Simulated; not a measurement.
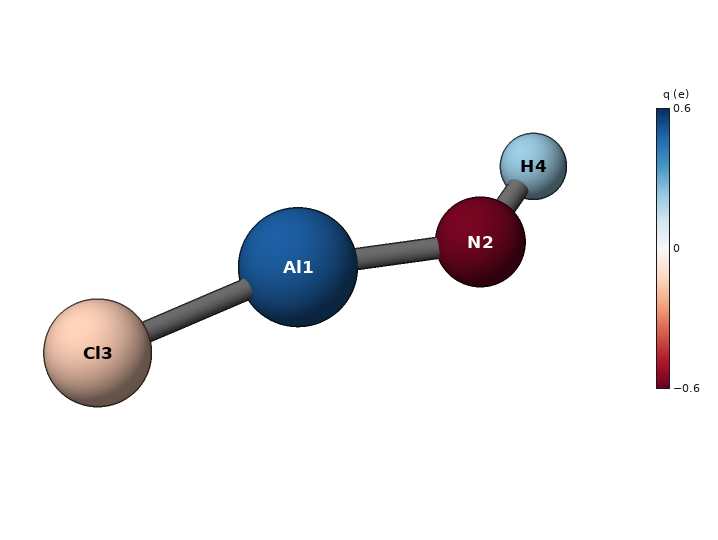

Atoms are coloured by their Mulliken charges. Computed geometry: PBE0-D4/def2-TZVP optimisation. Properties computed with RKS PBE0-D4/def2-TZVP.

Give the Mulliken charges atom by atom.

```json
{"atom": "Al1", "value (e)": "0.50"}
{"atom": "N2", "value (e)": "−0.57"}
{"atom": "Cl3", "value (e)": "−0.15"}
{"atom": "H4", "value (e)": "0.23"}
```

Mulliken values depend strongly on the basis set and can even reverse the polarity of a bond.

The PBE0-D4/def2-TZVP relaxation behind this (4 atoms in its input) took 7 s (wall time) on 4 threads of Arm Neoverse V2. The host was shared, and the program was a development build.
